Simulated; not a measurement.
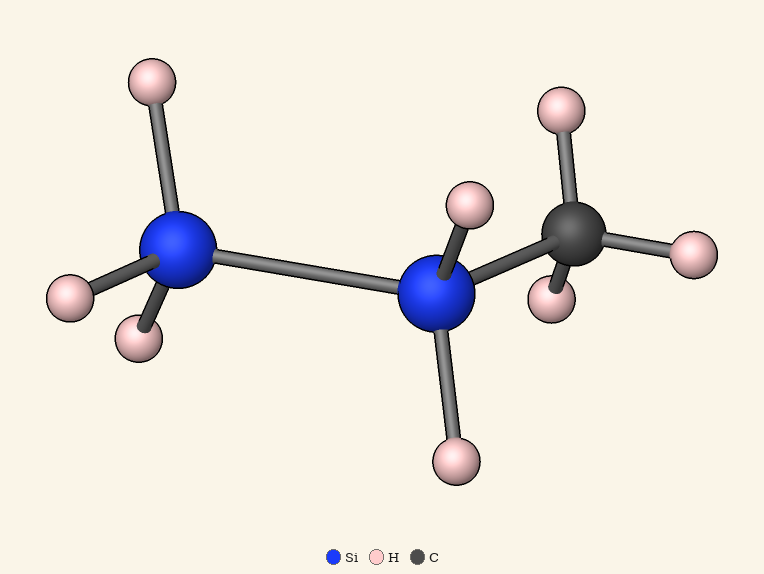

Harmonic vibrations computed with RKS PBE0-D4/def2-TZVP at a stationary point of the same level.

### How many imaginary frequencies does it have?

A minimum: no imaginary frequency, and the lowest mode lies at 100 cm⁻¹.

### List the wavenumbers.

27 modes: 100, 141, 158, 350, 419, 485, 510, 665, 685, 726, 844, 886, 908, 931, 938, 947, 1276, 1452, 1452, 2198, 2201, 2208, 2217, 2221, 3053, 3139, 3141 cm⁻¹.

Time and hardware: the PBE0-D4/def2-TZVP vibrational analysis behind this (11 atoms in its input) took 3 min on 4 threads of Intel Xeon at 2.5 GHz. The host was shared, so the time is rough. The program was a development build.
